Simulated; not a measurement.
```xyz
25

Ga    0.2383   -3.0747   -0.1365
Ga    0.2327   -0.1354   -3.0753
Ga   -2.6968   -0.0067   -0.0017
Ga    0.2293    0.1343    3.0748
Ga    0.2225    3.0752    0.1365
As   -1.0794   -1.3612   -1.3596
As    1.3467   -1.5464    1.5483
As    1.3383    1.5549   -1.5506
As   -1.0873    1.3544    1.3580
H     1.3949   -3.6959   -1.0338
H    -0.7025   -4.0131    0.7364
H     1.3922   -1.0295   -3.6966
H    -0.7122    0.7323   -4.0138
H    -3.4826   -0.9863    0.9733
H    -3.4853    0.9682   -0.9790
H    -0.7115   -0.7412    4.0104
H     1.3819    1.0347    3.6990
H    -0.7230    4.0104   -0.7348
H     1.3765    3.7006    1.0344
H    -1.9868   -2.2355   -2.2320
H     2.2736   -2.4080    2.4116
H     2.4735   -0.8135    0.8188
H     2.2554    2.4240   -2.4172
H     2.4734    0.8320   -0.8244
H    -1.9992    2.2241    2.2301
```

Geometry: PBE-D4/def2-SVP.

The calculation used RKS PBE0-D4/def2-TZVP.

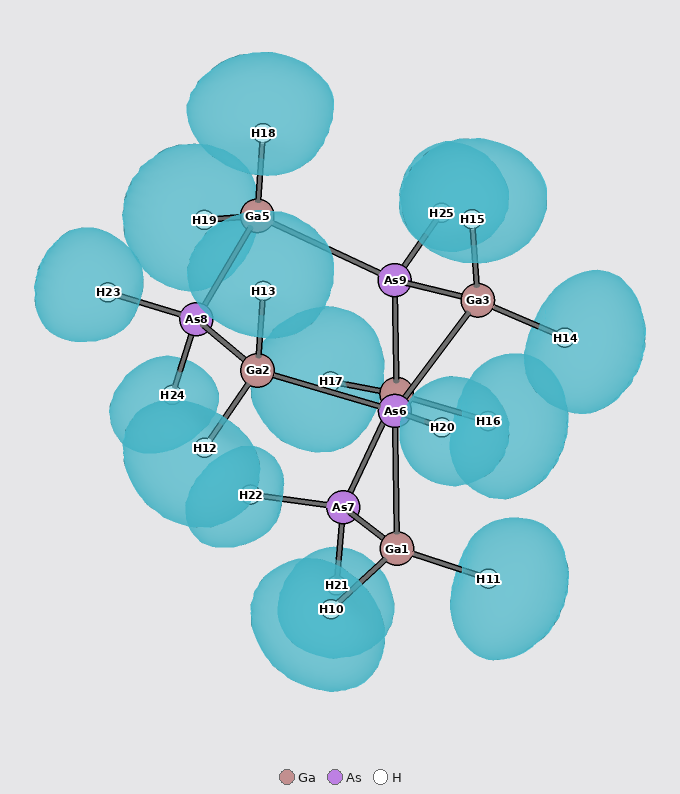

As$_{4}$Ga$_{5}$H$_{16}$ (charge −1). Isosurface of the electron localisation function at 0.9 (cyan), seen at an oblique angle. Only the valence region is drawn (cores and ρ < 0.01 e/Å³ removed).

Q: Identify the bonds, lone pairs and shells in this picture.

A: The surface consists of 16 regions around hydrogen nuclei.

Values along some short contacts:
Ga–As (2.48 Å): the ELF peaks at about 0.85 between the atoms (localised, covalent bonding). As–H (1.53 Å): the ELF climbs to about 1 towards the hydrogen, as it does in any bond to H.

The PBE0-D4/def2-TZVP single point behind this (25 atoms in its input) took 6 s of wall time on one NVIDIA H100 GPU, with 2 threads of AMD EPYC 7R13. Launch command: `dft run in.yaml --threads 2 --pin off --events-out ev --progress --plain --max-ram 32768MiB --backend cuda --devices 0, --max-vram 18GiB`. The host and GPU were shared, so the time is rough. The program was a development build.
